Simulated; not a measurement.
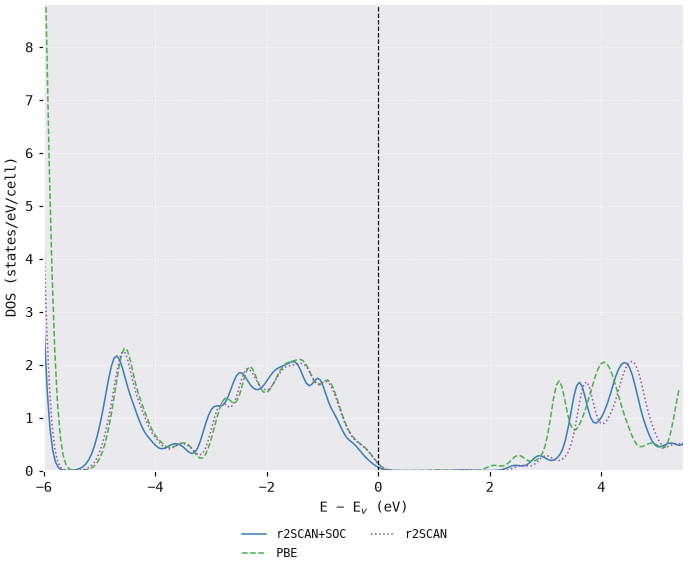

Total densities of states of ZnSe, space group I-4m2, 2 atoms in the cell, zincblende type, uniaxial (z) strain +4.0%, by three methods on the same cell. The curves are built from the levels of the k mesh with Gaussians 0.3 eV wide, which also blur the band edges. Each is counted from its own valence-band top.

> What changes from one method to the other?

r2SCAN+SOC gives a gap of 1.52 eV, PBE gives a gap of 1.08 eV and r2SCAN gives a gap of 1.65 eV.

Settings. r2SCAN+SOC: DFT, r2SCAN with spin-orbit coupling, plane waves, PAW, 8×8×8 k mesh, 500 eV cutoff, Fermi-Dirac smearing of 0.02 eV. PBE: DFT, PBE, plane waves, PAW, no spin polarisation, 8×8×8 k mesh, 420 eV cutoff. r2SCAN: DFT, r2SCAN, plane waves, PAW, no spin polarisation, 8×8×8 k mesh, 500 eV cutoff.

Cost: 3 timed runs behind this (inputs of 2 atoms) needed 2.1 to 8.2 s of wall time each, on 2 threads of AMD EPYC 7R13 (Zen 3), plus one NVIDIA H100 GPU for one of the runs. The hosts were shared with other jobs. The program was a development build.
